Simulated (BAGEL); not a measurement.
**Si2H4OF2 (SMILES O[SiH](F)[SiH2]F): PBE0/def2-SVP (density fitting with cc-pvqz-jkfit)**

What is the energy change on altering one bond length of Si2H4OF2 at PBE0/def2-SVP (density fitting with cc-pvqz-jkfit)? 

Program for the calculation: BAGEL 1.2.2.

**1. The molecule**

The species is Si2H4OF2 (9 atoms), meant as a singlet with charge 0. SMILES: `O[SiH](F)[SiH2]F`. Geometry: relaxed at PBE0-D4/def2-TZVP. This is one conformer, not always the lowest.

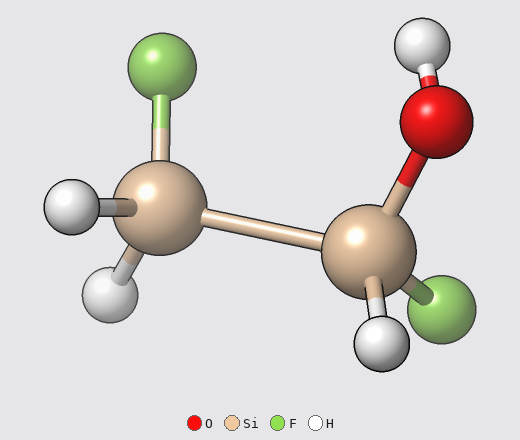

Viewed from a chosen angle; oxygen red, silicon light orange, fluorine green, hydrogen white.

**2. The energy at PBE0/def2-SVP (density fitting with cc-pvqz-jkfit)**

Input file calc.json:

```json
{ "bagel": [

{
  "title": "molecule",
  "basis": "svp",
  "df_basis": "cc-pvqz-jkfit",
  "angstrom": "true",
  "geometry": [
    { "atom": "O", "xyz": [    0.844300,    1.766700,   -0.485000 ] },
    { "atom": "Si", "xyz": [    0.969400,    0.137800,   -0.453100 ] },
    { "atom": "F", "xyz": [    0.986700,   -0.459700,   -1.938500 ] },
    { "atom": "Si", "xyz": [   -0.894000,   -0.772400,    0.668300 ] },
    { "atom": "F", "xyz": [   -2.133900,    0.202600,    0.333800 ] },
    { "atom": "H", "xyz": [   -0.014200,    2.154900,   -0.665100 ] },
    { "atom": "H", "xyz": [    2.284600,   -0.163900,    0.153800 ] },
    { "atom": "H", "xyz": [   -1.253000,   -2.143900,    0.226600 ] },
    { "atom": "H", "xyz": [   -0.701500,   -0.768300,    2.142300 ] }
  ]
},
{
  "title": "ks",
  "xc_func": "pbe0"
},
{
  "title": "print",
  "file": "orbitals.molden",
  "orbitals": "true"
}

]}
```

Command:

```
$ BAGEL_NUM_THREADS=1 BAGEL calc.json > calc.out
```

The program printed:

```text
* using 1 threads per process

  ===============================================================
  ===============================================================

  *** Geometry ***

  { "atom" : "O", "xyz" : [      1.595496,      3.338579,     -0.916517 ] },
  { "atom" : "Si", "xyz" : [      1.831901,      0.260404,     -0.856235 ] },
  { "atom" : "F", "xyz" : [      1.864593,     -0.868707,     -3.663234 ] },
  { "atom" : "Si", "xyz" : [     -1.689415,     -1.459624,      1.262904 ] },
  { "atom" : "F", "xyz" : [     -4.032487,      0.382859,      0.630791 ] },
  { "atom" : "H", "xyz" : [     -0.026834,      4.072171,     -1.256857 ] },
  { "atom" : "H", "xyz" : [      4.317268,     -0.309726,      0.290640 ] },
  { "atom" : "H", "xyz" : [     -2.367827,     -4.051384,      0.428212 ] },
  { "atom" : "H", "xyz" : [     -1.325643,     -1.451877,      4.048360 ] },

  Number of auxiliary basis functions:      818

  Since a DF basis is specified, we compute 2- and 3-index integrals:
    o Being stored without compression. Storage requirement is 0.063 GB

  Number of basis functions:       98
  Number of electrons      :       58

    * METHOD: MOLECULE                             1.03

  *** Kohn-Sham DFT ***

    * Removing 16554 points whose weight is below 1.00e-10
    * Grid points: 117600

  === Nuclear Repulsion ===
   307.6913627647

       - DIIS with orbital gradients will be used.

  === KS iteration (pbe0 / svp) ===
      0       -824.80561536          0.11773575           0.83
      1       -795.28829638          0.14442435           0.79
      2       -813.38262925          0.14712556           0.78
      3       -846.84858420          0.08300431           0.76
      4       -851.58725379          0.05341558           0.77
      5       -855.38779041          0.01277037           0.77
      6       -855.43307424          0.01175102           0.76
      7       -855.52756150          0.00136276           0.77
      8       -855.52841001          0.00086394           0.76
      9       -855.52890961          0.00016198           0.76
     10       -855.52892524          0.00005581           0.78
     11       -855.52892699          0.00001953           0.76
     12       -855.52892723          0.00000520           0.76
     13       -855.52892725          0.00000057           0.76
     14       -855.52892725          0.00000030           0.76
     15       -855.52892725          0.00000017           0.76
     16       -855.52892725          0.00000005           0.78
     17       -855.52892725          0.00000002           0.76
     18       -855.52892725          0.00000001           0.76
     19       -855.52892725          0.00000000           0.76
    * SCF iteration converged.

    * Permanent dipole moment:
           (    0.105036,     0.069830,    -0.385308) a.u.

    * METHOD: KS                                  16.53

    * METHOD: PRINT                                0.02

  ===============================================================
```

Wall time 18 s (1 thread of Intel Xeon Platinum 8259CL at 2.50GHz (Skylake/Cascade Lake), shared host); peak memory 0.59 GiB.

**3. The distorted shape**

Input file input.json:

```json
{ "bagel": [

{
  "title": "molecule",
  "basis": "svp",
  "df_basis": "cc-pvqz-jkfit",
  "angstrom": true,
  "geometry": [
    { "atom": "O", "xyz": [    0.647016,    1.811956,   -0.576037 ] },
    { "atom": "Si", "xyz": [    0.772116,    0.183056,   -0.544137 ] },
    { "atom": "F", "xyz": [    0.789416,   -0.414444,   -2.029537 ] },
    { "atom": "Si", "xyz": [   -1.091284,   -0.727144,    0.577263 ] },
    { "atom": "F", "xyz": [   -2.331184,    0.247856,    0.242763 ] },
    { "atom": "H", "xyz": [   -0.211484,    2.200156,   -0.756137 ] },
    { "atom": "H", "xyz": [    2.284600,   -0.163900,    0.153800 ] },
    { "atom": "H", "xyz": [   -1.450284,   -2.098644,    0.135563 ] },
    { "atom": "H", "xyz": [   -0.898784,   -0.723044,    2.051263 ] }
  ]
},
{ "title": "ks", "xc_func": "pbe0" },
{ "title": "print", "file": "orbitals.molden", "orbitals": true }

]}
```

Command:

```
$ BAGEL_NUM_THREADS=1 BAGEL input.json > input.out
```

The program printed:

```text
* using 1 threads per process

  ===============================================================
  ===============================================================

  *** Geometry ***

  { "atom" : "O", "xyz" : [      1.222683,      3.424101,     -1.088552 ] },
  { "atom" : "Si", "xyz" : [      1.459088,      0.345926,     -1.028270 ] },
  { "atom" : "F", "xyz" : [      1.491780,     -0.783186,     -3.835269 ] },
  { "atom" : "Si", "xyz" : [     -2.062228,     -1.374103,      1.090869 ] },
  { "atom" : "F", "xyz" : [     -4.405299,      0.468380,      0.458756 ] },
  { "atom" : "H", "xyz" : [     -0.399647,      4.157692,     -1.428892 ] },
  { "atom" : "H", "xyz" : [      4.317268,     -0.309726,      0.290640 ] },
  { "atom" : "H", "xyz" : [     -2.740640,     -3.965862,      0.256177 ] },
  { "atom" : "H", "xyz" : [     -1.698456,     -1.366355,      3.876325 ] },

  Number of auxiliary basis functions:      818

  Since a DF basis is specified, we compute 2- and 3-index integrals:
    o Being stored without compression. Storage requirement is 0.063 GB

  Number of basis functions:       98
  Number of electrons      :       58

    * METHOD: MOLECULE                             1.07

  *** Kohn-Sham DFT ***

    * Removing 16369 points whose weight is below 1.00e-10
    * Grid points: 117785

  === Nuclear Repulsion ===
   306.6216874739

       - DIIS with orbital gradients will be used.

  === KS iteration (pbe0 / svp) ===
      0       -824.85794759          0.11737304           0.92
      1       -794.81111445          0.14553862           0.83
      2       -814.73291450          0.15044973           0.84
      3       -847.17602166          0.07863412           0.85
      4       -851.89054573          0.05156155           0.92
      5       -855.35852528          0.01313496           0.97
      6       -855.44847259          0.00996483           0.94
      7       -855.51523145          0.00156627           0.84
      8       -855.51659785          0.00086508           0.98
      9       -855.51705315          0.00027928           0.94
     10       -855.51710932          0.00002854           0.84
     11       -855.51711007          0.00000924           0.88
     12       -855.51711012          0.00000539           0.84
     13       -855.51711014          0.00000149           0.85
     14       -855.51711014          0.00000070           0.84
     15       -855.51711014          0.00000025           0.85
     16       -855.51711014          0.00000010           0.87
     17       -855.51711014          0.00000002           0.85
     18       -855.51711014          0.00000001           0.80
     19       -855.51711014          0.00000001           0.83
    * SCF iteration converged.

    * Permanent dipole moment:
           (    0.249993,     0.056147,    -0.351679) a.u.

    * METHOD: KS                                  18.72

    * METHOD: PRINT                                0.02

  ===============================================================
```

Run time: 20 s. Hardware: 1 thread of Intel Xeon Platinum 8259CL at 2.50GHz (Skylake/Cascade Lake), shared host; peak memory 0.59 GiB.

**4. What came out**

Level: PBE0/def2-SVP (density fitting with cc-pvqz-jkfit).

| quantity | value |
| --- | --- |
| first shape: total energy | -855.52893 Eh |
| first shape: dipole moment | 1.03 D |
| first shape: HOMO energy | -8.15 eV |
| first shape: LUMO energy | -0.74 eV |
| first shape: HOMO–LUMO gap | 7.41 eV |
| distorted shape: total energy | -855.51711 Eh |
| distorted shape: dipole moment | 1.11 D |
| distorted shape: HOMO energy | -8.12 eV |
| distorted shape: LUMO energy | -0.82 eV |
| distorted shape: HOMO–LUMO gap | 7.30 eV |
| energy change with the Si2–H7 bond stretched from 1.480 to 1.702 Å | 0.322 eV |

What this shows: With the Si2–H7 bond stretched from 1.480 to 1.702 Å the energy rises by 0.32 eV (31.0 kJ/mol). The first shape isn't relaxed at this level, so the change isn't measured from a minimum.
